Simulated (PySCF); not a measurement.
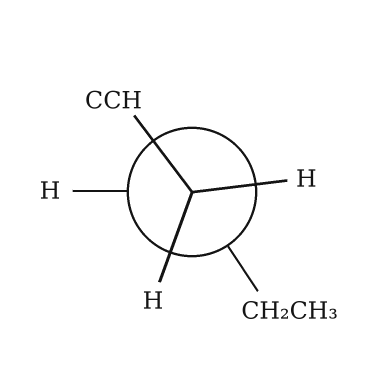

A Newman projection along the C–N bond, carbon in front; angles are drawn as computed, but eclipsed bonds slightly apart. The geometry was computed by an optimisation with PBE0-D3(BJ)/def2-SVP. No frequency run is at hand to confirm it as a minimum.

Q: Which molecule is it?

A: C5H9N, C#CCNCC

Q: What is the torsion angle from the front CCH to the back CH2CH3? The sign is positive where the front bond must turn clockwise to cover the back bond.

A: −176°, antiperiplanar (anti).

Run time: the PBE0-D3(BJ)/def2-SVP geometry optimisation behind this (15 atoms in its input) took 23 s (wall time) on one thread (processor not recorded).
